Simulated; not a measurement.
# Simulated XPS, UPS and emission spectra of Zr3Cd2, part 2 of 3

Aim: the valence spectrum of Zr3Cd2 from He I to hard X-rays, and which orbitals make each feature.

DFT, r2SCAN, plane-wave PAW, default files, scalar-relativistic (the session's first sound run).

So far. Step 2 (The base run): At this lattice the functional leaves a pressure of -3.6 GPa, which narrows the bands against the functional's own equilibrium. At the Fermi level the DOS is 10.29 states/eV a cell, and on the broadened curves Zr 4d holds 79 % of the total there.

## (3) With spin–orbit coupling

This step: DFT, r2SCAN, plane-wave PAW, default files, with spin-orbit coupling.

Spin–orbit coupling splits and shifts levels of heavy atoms, so the bands are solved again with spinors.

input.yaml reads:

```yaml
crystal:
  lattice:
    - [5.3, 0.0, 0.0]
    - [0.0, 6.52, 0.0]
    - [0.0, 0.0, 7.86]
  atoms:
    - { symbol: Cd, position: [0.5, 0.0, 0.5] }
    - { symbol: Cd, position: [0.5, 0.5, 0.5] }
    - { symbol: Zr, position: [0.0, 0.0, 0.0] }
    - { symbol: Zr, position: [0.5, 0.0, 0.0] }
    - { symbol: Zr, position: [0.0, 0.0, 0.5] }
kpoints:
  mp_grid: { grid: [8, 6, 6] }
  band_path:
    path:
      - [0.0, 0.0, 0.0]
      - [0.5, 0.0, 0.0]
      - [0.5, 0.5, 0.0]
      - [0.0, 0.5, 0.0]
      - [0.0, 0.0, 0.0]
      - [0.0, 0.0, 0.5]
      - [0.5, 0.0, 0.5]
      - [0.5, 0.5, 0.5]
      - [0.0, 0.5, 0.5]
      - [0.0, 0.0, 0.5]
    npoints: 10
scf:
  occupations: { method: fermi_dirac, width: 0.05 }
  n_extra_bands: 28
hamiltonian:
  xc: r2scan
  pseudopotentials: { kind: paw_fr }
output:
  forces: true
  stress: true
  dos:
    projected: true
    de: 0.05
    e_range: [-36, 12]
    nscf_kmesh: { grid: [12, 10, 8] }
    method: { smearing: { sigma: 0.08, scheme: gaussian } }
  fatbands: true
magnetization:
  noncollinear: true
  spin_orbit: true
```

Launch:

```console
dft run input.yaml --threads 2 --pin off --max-ram 4096MiB --backend cpu --events-out ev --progress --plain --runs-dir out
```

Numbers of over 12 decimals in the logs are rounded to 6 here.

Output:

```text
scf.n_extra_bands = 28 over 76 filled bands (N_el = 76.0): the run solves 104 bands
Engine: dft, aarch64-unknown-linux-gnu
Pseudopotentials: kind: paw_fr
Pseudopotential: Cd, paw_fr, valence charge 20, recommended cutoff 500 eV (meta_gga), Cd.paw#standard-fr
Pseudopotential: Zr, paw_fr, valence charge 12, recommended cutoff 500 eV (meta_gga), Zr.paw#standard-fr
Functional definition: r2SCAN
  parameter k0 = 0.174
  parameter k1 = 0.065
  parameter a1 = 4.9479
  exchange = r2scan_x(k0 = k0, k1 = k1, a1 = a1)
  correlation = r2scan_c
non-collinear run that drives no moment, with spin-orbit: no starting moment large enough to seed its density (crystal.atoms[].spin), no starting occupations that ask for one, no magnetisation constraint and no magnetic field, so the semilocal B_xc is pinned to zero
Crystal: 5 atoms, lattice volume = 271.610 Å³
Basis set: ecut = 500 eV, 6909 PW (Γ), exchange–correlation on 160×192×240 points (64 copies of the dense FFT grid, shifted against one another)
Bands: 104, of which v1, the nominal top of the filled ones, is band 76 counted from 1 (75 counted from 0)
Symmetry: 8 space group operations + 8 with time reversal
Magnetic group: BNS 47.250 (UNI 348), of the structure as read, at distance tolerance 6.5e-5 Å
k-points: 80 of 288
Projection manifold: j_resolved (fully-relativistic pseudo-atomic orbitals)
Non-local potential: Cd, projectors of the file, l = 0: 3, l = 1: 4, l = 2: 4, l = 3: 2
Non-local potential: Zr, projectors of the file, l = 0: 3, l = 1: 4, l = 2: 4, l = 3: 4
PAW form: soft (Blöchl's): semilocal exchange-correlation on the pseudo side does not see the compensation charge
PAW frozen core: Cd, regenerated for the run's functional (the file was generated under x = pbe(κ = 0.804, μ = 0.219515), c = pbe(β = 0.066725))
PAW frozen core: Zr, regenerated for the run's functional (the file was generated under x = pbe(κ = 0.804, μ = 0.219515), c = pbe(β = 0.066725))
PAW one-centre angular grid: Cd, 590 points (default); XC on 224 Gauss nodes
PAW one-centre angular grid: Zr, 590 points (default); XC on 224 Gauss nodes
Initial density: superposition of atomic densities (chi_scale 0.1, normalization cell, long waves kept (reshape's long-wave potential 0.09 eV rms))
Initial wavefunctions: pseudopotential atomic-orbital guess
Functional: x = r2scan, c = r2scan; τ floored in thin density (d = 2e-4 eV/Å³)
SCF iter   1: F=—  HF=-29086.575848 eV  |F-HF|=—  |Δ(HF+E_count)|=         —  Δρ=7.10e-2  dr2=8.67e1  dr2_τ=2.82e-1  dr2_m=0.00e0 (ungated)  ethr=3.10e-3  |M|=0.00e0 ∫|m|=0.00e0 μB  |m|>n=0.0e0 m-floor=0.0e0 τ_xc=0.0e0  β_m=0.30  ⟨swp⟩=8.2  Hψ=20300  notcnv=0  defer=188
preconditioner: auto → none  [metal: Δε(μ)=0.048 eV  Ē_g=5.544 eV  σ=0.050 eV  W_gap=0.22  n_scr=42 (ndim 8)  ℏωp=13.5 eV  f_vac=0.224  D(μ)=7.79/eV (n_scr^D=54)  sad-step TF]
[...]
SCF iter   5: F=—  HF=-29079.278989 eV  |F-HF|=—  |Δ(HF+E_count)|=   1.12e-1  Δρ=9.98e-3  dr2=7.09e-1  dr2_τ=1.08e-2  dr2_m=0.00e0 (ungated)  ethr=7.78e-4  |M|=0.00e0 ∫|m|=0.00e0 μB  |m|>n=0.0e0 m-floor=0.0e0 τ_xc=0.0e0  β_m=0.26  ⟨swp⟩=2.9  Hψ=6762  notcnv=0  defer=852
SCF iter   6: F=—  HF=-29079.214485 eV  |F-HF|=—  |Δ(HF+E_count)|=   6.45e-2  Δρ=4.47e-3  dr2=1.06e-1  dr2_τ=9.50e-4  dr2_m=0.00e0 (ungated)  ethr=7.78e-4  |M|=0.00e0 ∫|m|=0.00e0 μB  |m|>n=0.0e0 m-floor=0.0e0 τ_xc=0.0e0  β_m=0.32  ⟨swp⟩=2.5  Hψ=5310  notcnv=0  defer=746
SCF iter   7: F=—  HF=-29079.227552 eV  |F-HF|=—  |Δ(HF+E_count)|=   1.31e-2  Δρ=2.05e-3  dr2=1.87e-2  dr2_τ=1.99e-4  dr2_m=0.00e0 (ungated)  ethr=1.40e-4  |M|=0.00e0 ∫|m|=0.00e0 μB  |m|>n=0.0e0 m-floor=0.0e0 τ_xc=0.0e0  β_m=0.42  ⟨swp⟩=2.4  Hψ=5043  notcnv=0  defer=648
SCF iter   8: F=—  HF=-29079.231764 eV  |F-HF|=—  |Δ(HF+E_count)|=   4.21e-3  Δρ=9.57e-4  dr2=4.53e-3  dr2_τ=6.08e-5  dr2_m=0.00e0 (ungated)  ethr=2.46e-5  |M|=0.00e0 ∫|m|=0.00e0 μB  |m|>n=0.0e0 m-floor=0.0e0 τ_xc=0.0e0  β_m=0.39  ⟨swp⟩=2.1  Hψ=4616  notcnv=0  defer=594
SCF iter   9: F=—  HF=-29079.231581 eV  |F-HF|=—  |Δ(HF+E_count)|=   1.83e-4  Δρ=5.34e-4  dr2=9.90e-4  dr2_τ=6.06e-6  dr2_m=0.00e0 (ungated)  ethr=5.96e-6  |M|=0.00e0 ∫|m|=0.00e0 μB  |m|>n=0.0e0 m-floor=0.0e0 τ_xc=0.0e0  β_m=0.49  ⟨swp⟩=1.4  Hψ=3897  notcnv=0  defer=594
SCF iter  10: F=—  HF=-29079.231594 eV  |F-HF|=—  |Δ(HF+E_count)|=   1.32e-5  Δρ=2.06e-4  dr2=2.03e-4  dr2_τ=1.24e-6  dr2_m=0.00e0 (ungated)  ethr=1.30e-6  |M|=0.00e0 ∫|m|=0.00e0 μB  |m|>n=0.0e0 m-floor=0.0e0 τ_xc=0.0e0  β_m=0.50  ⟨swp⟩=2.1  Hψ=4551  notcnv=0  defer=594
SCF iter  11: F=—  HF=-29079.231615 eV  |F-HF|=—  |Δ(HF+E_count)|=   2.10e-5  Δρ=8.88e-5  dr2=2.37e-5  dr2_τ=3.23e-7  dr2_m=0.00e0 (ungated)  ethr=2.68e-7  |M|=0.00e0 ∫|m|=0.00e0 μB  |m|>n=0.0e0 m-floor=0.0e0 τ_xc=0.0e0  β_m=0.51  ⟨swp⟩=2.1  Hψ=4896  notcnv=0  defer=594
SCF iter  12: F=—  HF=-29079.231614 eV  |F-HF|=—  |Δ(HF+E_count)|=   1.13e-6  Δρ=4.24e-5  dr2=1.01e-5  dr2_τ=7.82e-8  dr2_m=0.00e0 (ungated)  ethr=3.11e-8  |M|=0.00e0 ∫|m|=0.00e0 μB  |m|>n=0.0e0 m-floor=0.0e0 τ_xc=0.0e0  β_m=0.53  ⟨swp⟩=2.0  Hψ=6497  notcnv=0  defer=594
SCF iter  13: F=—  HF=-29079.231617 eV  |F-HF|=—  |Δ(HF+E_count)|=   2.39e-6  Δρ=2.84e-5  dr2=6.44e-6  dr2_τ=5.47e-8  dr2_m=0.00e0 (ungated)  ethr=1.32e-8  |M|=0.00e0 ∫|m|=0.00e0 μB  |m|>n=0.0e0 m-floor=0.0e0 τ_xc=0.0e0  β_m=0.44  ⟨swp⟩=2.0  Hψ=4473  notcnv=0  defer=594
SCF iter  14: F=—  HF=-29079.231617 eV  |F-HF|=—  |Δ(HF+E_count)|=   4.87e-8  Δρ=1.24e-5  dr2=4.22e-7  dr2_τ=2.75e-9  dr2_m=0.00e0 (ungated)  ethr=8.47e-9  |M|=0.00e0 ∫|m|=0.00e0 μB  |m|>n=0.0e0 m-floor=0.0e0 τ_xc=0.0e0  β_m=0.57  ⟨swp⟩=1.9  Hψ=4002  notcnv=0  defer=594
SCF iter  15: F=—  HF=-29079.231617 eV  |F-HF|=—  |Δ(HF+E_count)|=   2.92e-7  Δρ=8.02e-6  dr2=5.47e-7  dr2_τ=1.95e-9  dr2_m=0.00e0 (ungated)  ethr=1.32e-10  |M|=0.00e0 ∫|m|=0.00e0 μB  |m|>n=0.0e0 m-floor=0.0e0 τ_xc=0.0e0  β_m=0.57  ⟨swp⟩=13.1  Hψ=20540  notcnv=0
SCF iter  16: F=-29079.231617 eV  HF=-29079.231617 eV  |F-HF|=1.74e-9  |Δ(HF+E_count)|=   1.26e-8  Δρ=3.26e-6  dr2=2.97e-8  dr2_τ=6.19e-10  dr2_m=0.00e0 (ungated)  ethr=1.32e-10  |M|=0.00e0 ∫|m|=0.00e0 μB  |m|>n=0.0e0 m-floor=0.0e0 τ_xc=0.0e0  ⟨swp⟩=2.6  Hψ=12221  notcnv=0
SCF 1 converged in 16 iterations: F = -29079.231617 eV  dr2 = 2.97e-8
[...]
NSCF: frozen V_eff on 91 k-points
```

It took 16 min on 2 threads of Arm Neoverse V1, shared host; peak memory 3.5 GiB.

The run was cut off at the time limit after its SCF cycle had converged; no result of it is taken.

## (4) With RPBE

This step: DFT, RPBE, plane-wave PAW, default files, scalar-relativistic.

The run is repeated with RPBE on the same cell, to see how much the levels hang on the functional.

Changes to input.yaml since step 3:

```diff
@@ -28,6 +28,6 @@
   occupations: { method: fermi_dirac, width: 0.05 }
-  n_extra_bands: 28
+  n_extra_bands: 14
 hamiltonian:
-  xc: r2scan
-  pseudopotentials: { kind: paw_fr }
+  xc: rpbe
+  pseudopotentials: { kind: paw }
 output:
@@ -40,6 +40,2 @@
     nscf_kmesh: { grid: [12, 10, 8] }
-    method: { smearing: { sigma: 0.08, scheme: gaussian } }
   fatbands: true
-magnetization:
-  noncollinear: true
-  spin_orbit: true
```

Output:

```text
[...]
Crystal: 5 atoms, lattice volume = 271.610 Å³
Basis set: ecut = 420 eV, 5275 PW (Γ), exchange–correlation on 72×90×108 points (8 copies of the dense FFT grid, shifted against one another)
Bands: 52, of which v1, the nominal top of the filled ones, is band 38 counted from 1 (37 counted from 0)
Symmetry: 8 space group operations
[...]
k-points: 80 of 288
[...]
SCF iter   1: F=—  HF=-29087.738317 eV  |F-HF|=—  |Δ(HF+E_count)|=         —  Δρ=1.17e-2  dr2=2.06e0  ethr=1.77e-3  ⟨swp⟩=6.2  Hψ=15043  notcnv=0  defer=13
[...]
SCF iter  11: F=-29087.641153 eV  HF=-29087.641153 eV  |F-HF|=1.36e-8  |Δ(HF+E_count)|=   1.56e-8  Δρ=2.95e-6  dr2=5.06e-8  ethr=1.32e-10  ⟨swp⟩=8.3  Hψ=15033  notcnv=0
SCF 1 converged in 11 iterations: F = -29087.641153 eV  dr2 = 5.06e-8
[...]
NSCF: frozen V_eff on 91 k-points
[...]
SCF converged after 11 iterations
Free energy (F): -29087.641153 eV
[...]
Internal energy: -29087.533900 eV  (E = F + TS)
E sigma→0 (E₀):  -29087.587526 eV
Entropy (-TS):   -0.107252 eV (-21.450 meV/atom)
Fermi energy:    4.088436 eV
[...]
--- Stress (GPa, compression-positive) ---
        2.789319      -0.000000       0.000000
       -0.000000      -2.513035      -0.000000
        0.000000      -0.000000      -7.023606
  P = ⅓ Tr σ = -2.2491 GPa (-22.491 kbar)
--- Band table (eV; the first three rows and the last of 80) ---
  k-point 0: bands = [... 34 lower, 2.7600, 3.0737, 3.7416, 3.9434, 3.9805, 4.0162, 4.8466, 5.1071, ... 10 higher]
  k-point 1: bands = [... 34 lower, 2.7627, 2.9614, 3.7883, 3.8330, 4.0012, 4.2057, 4.8446, 5.1123, ... 10 higher]
  k-point 2: bands = [... 34 lower, 2.7682, 2.8076, 3.7280, 3.9148, 4.0249, 4.4206, 4.8406, 5.0172, ... 10 higher]
  k-point 79: bands = [... 34 lower, 3.7132, 3.8102, 3.9412, 4.0755, 4.4060, 4.5531, 4.7209, 4.7910, ... 10 higher]
```

Wall time 2.2 min (2 threads); peak memory 1.5 GiB; 4.4 min of CPU time.

This step gave:

- free energy: -29087.6412 eV
- energy at zero smearing: -29087.5875 eV
- smearing term TS: 0.1073 eV
- Fermi energy: 4.088 eV
- pressure: -2.249 GPa
- share of occupied states in no projected shell: 0.019 of the occupied states in the window
- DOS at the Fermi level: 12.10 states/eV/cell

The electronic bands at the labelled points (eV, zero at the Fermi level; # counts the bands kept):

```tsv
point	#15	#16	#17	#18	#19	#20	#21	#22
Γ	-1.31	-1.00	-0.33	-0.13	-0.09	-0.06	0.77	1.03
X	-0.60	-0.38	-0.13	0.01	0.19	0.22	0.28	0.31
S	-0.56	-0.14	0.06	0.15	0.19	0.45	0.57	0.71
Y	-1.31	-0.90	-0.34	0.02	0.07	0.45	0.58	1.05
Γ	-1.31	-1.00	-0.33	-0.13	-0.09	-0.06	0.77	1.03
Z	-1.30	-1.29	-0.38	-0.12	-0.03	0.47	0.76	0.89
U	-0.58	-0.32	-0.28	-0.06	0.06	0.24	0.43	0.76
R	-0.36	-0.27	-0.13	0.00	0.33	0.48	0.65	0.72
T	-1.29	-1.14	-0.07	-0.03	0.17	0.31	0.44	0.57
Z	-1.30	-1.29	-0.38	-0.12	-0.03	0.47	0.76	0.89
```

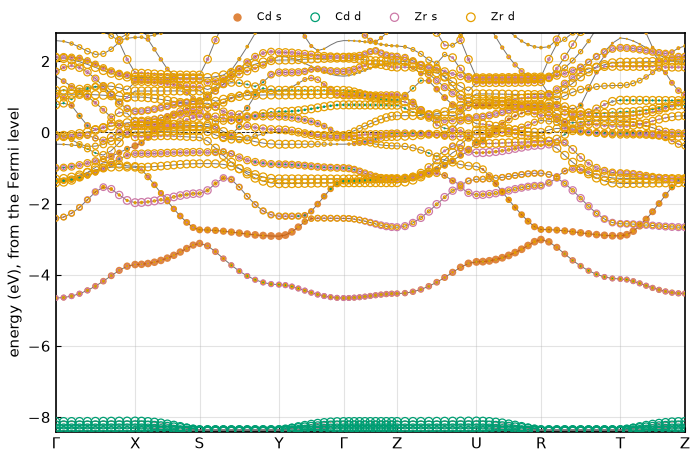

Electronic bands along the path; dots are coloured as in the legend, and their area grows with the weight.

This run's widths, added to any smearing of the DOS itself: Gaussian 0.35 eV, Lorentzian 0.2 eV plus 0.08 an eV of depth. Intensity against binding energy, zero at the Fermi level; values in % of the maximum within 13 eV:

```tsv
binding energy (eV)	21.2 eV	60 eV	1486.7 eV	2984.3 eV	9251.7 eV
0.0	77.5	1.88	8.84	8.23	11.9
2.5	11.1	1.08	3.30	4.77	17.2
5.0	1.65	2.08	2.49	2.85	5.51
7.5	9.49	23.5	23.6	23.7	24.1
10.0	4.57	11.0	11.1	11.2	11.7
12.5	-	1.54	1.76	1.91	2.48
15.0	-	0.611	0.923	1.14	1.93
17.5	-	0.356	0.837	1.17	2.38
20.0	-	0.284	1.12	1.70	3.83
22.5	-	0.344	2.19	3.46	8.11
25.0	-	0.884	7.53	12.1	28.9
27.5	-	3.54	32.5	52.6	126
```

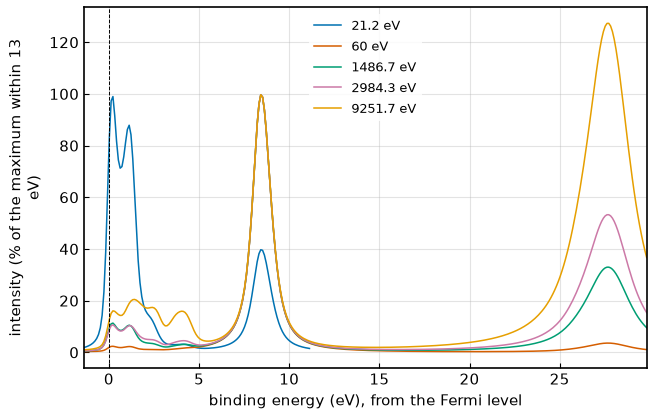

Intensity against binding energy.

Spectra as before, but with a recipe of its own (widths, and in some runs the light), which changes peak heights and what is resolved: Gaussian 0.35 eV, Lorentzian 0.2 eV plus 0.08 times the binding energy, unpolarised light, analyser at 54.7°, Fermi edge at 300 K; some photon energies differ too.

Side by side:

```tsv
quantity	this run	base run	difference
DOS at the Fermi level (states/eV/cell)	12.100	10.290	1.81
```

## (5) With PBEsol

This step: DFT, PBEsol, plane-wave PAW, default files, scalar-relativistic.

The run is repeated with PBEsol on the same cell, to see how much the levels hang on the functional.

Changes to input.yaml since step 4:

```diff
@@ -30,3 +30,3 @@
 hamiltonian:
-  xc: rpbe
+  xc: pbesol
   pseudopotentials: { kind: paw }
```

Output:

```text
[...]
Crystal: 5 atoms, lattice volume = 271.610 Å³
Basis set: ecut = 420 eV, 5275 PW (Γ), exchange–correlation on 72×90×108 points (8 copies of the dense FFT grid, shifted against one another)
Bands: 52, of which v1, the nominal top of the filled ones, is band 38 counted from 1 (37 counted from 0)
Symmetry: 8 space group operations
[...]
k-points: 80 of 288
[...]
SCF iter   1: F=—  HF=-28742.639148 eV  |F-HF|=—  |Δ(HF+E_count)|=         —  Δρ=1.13e-2  dr2=2.10e0  ethr=1.77e-3  ⟨swp⟩=6.3  Hψ=15085  notcnv=0  defer=8
[...]
SCF iter  11: F=-28742.503200 eV  HF=-28742.503200 eV  |F-HF|=2.23e-8  |Δ(HF+E_count)|=   1.04e-8  Δρ=2.14e-6  dr2=3.37e-8  ethr=1.32e-10  ⟨swp⟩=3.0  Hψ=12308  notcnv=0
SCF 1 converged in 11 iterations: F = -28742.503200 eV  dr2 = 3.37e-8
[...]
SCF converged after 11 iterations
Free energy (F): -28742.503200 eV
[...]
Internal energy: -28742.395164 eV  (E = F + TS)
E sigma→0 (E₀):  -28742.449182 eV
Entropy (-TS):   -0.108035 eV (-21.607 meV/atom)
Fermi energy:    3.804513 eV
[...]
--- Stress (GPa, compression-positive) ---
       -0.149759      -0.000000       0.000000
       -0.000000      -3.732549      -0.000000
        0.000000      -0.000000      -8.103897
  P = ⅓ Tr σ = -3.9954 GPa (-39.954 kbar)
--- Band table (eV; the first three rows and the last of 80) ---
  k-point 0: bands = [... 34 lower, 2.4903, 2.7665, 3.4660, 3.6404, 3.6924, 3.7290, 4.5579, 4.8081, ... 10 higher]
  k-point 1: bands = [... 34 lower, 2.4932, 2.6504, 3.5101, 3.5446, 3.7050, 3.9186, 4.5559, 4.8122, ... 10 higher]
  k-point 2: bands = [... 34 lower, 2.4924, 2.4990, 3.4389, 3.6297, 3.7403, 4.1339, 4.5519, 4.7097, ... 10 higher]
  k-point 79: bands = [... 34 lower, 3.4281, 3.5566, 3.6962, 3.8289, 4.1169, 4.2671, 4.4446, 4.4898, ... 10 higher]
```

Wall time 2.1 min (2 threads); peak memory 1.5 GiB.

This step gave:

```yaml
free_energy: -28742.5032 eV
energy_at_zero_smearing: -28742.4492 eV
smearing_term_ts: 0.1080 eV
fermi_energy: 3.805 eV
pressure: -3.995 GPa
share_of_occupied_states_in_no_projected_shell: 0.0188 of the occupied states in the window
dos_at_the_fermi_level: 12.45 states/eV/cell
```

Electronic bands along the path, in eV, zero at the Fermi level; # counts the bands kept:

```tsv
point	#15	#16	#17	#18	#19	#20	#21	#22
Γ	-1.30	-1.02	-0.32	-0.15	-0.10	-0.06	0.77	1.02
X	-0.59	-0.41	-0.12	0.05	0.18	0.26	0.28	0.37
S	-0.54	-0.10	0.09	0.18	0.20	0.45	0.54	0.69
Y	-1.30	-0.91	-0.35	0.04	0.07	0.44	0.57	1.04
Γ	-1.30	-1.02	-0.32	-0.15	-0.10	-0.06	0.77	1.02
Z	-1.30	-1.29	-0.39	-0.13	0.00	0.46	0.76	0.87
U	-0.59	-0.30	-0.30	-0.04	0.12	0.30	0.39	0.76
R	-0.36	-0.23	-0.09	0.04	0.33	0.48	0.66	0.70
T	-1.28	-1.17	-0.10	-0.01	0.16	0.30	0.45	0.56
Z	-1.30	-1.29	-0.39	-0.13	0.00	0.46	0.76	0.87
```

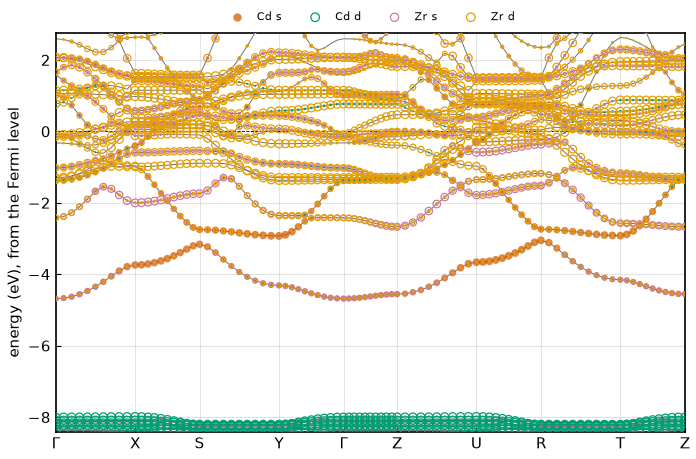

Electronic bands along the path; dots are coloured as in the legend, and their area grows with the weight.

Side by side:

```tsv
quantity	this run	base run	difference
DOS at the Fermi level (states/eV/cell)	12.448	10.290	2.16
```

Of the bands kept, 4 cross the Fermi level on this path.

(Part 2 of 3 ends here.)

[Logs are printed without paths, hosts, clocks, repeated set-up lines and the standing remarks that a program may print on its own settings, such as how far it seeks lower states.]

[Hosts, paths, dates, database ids (printed as entryN), source tags and the programs' standing remarks are cut or masked in the printed files.]

[Maps of the electrostatic potential energy from the program leave out the sawtooth potential of an applied field or a dipole correction, so their vacuum need not be flat; work functions include it.]

[Peak lists hold at most the 14 tallest peaks of each spectrum; further lines can be left out.]
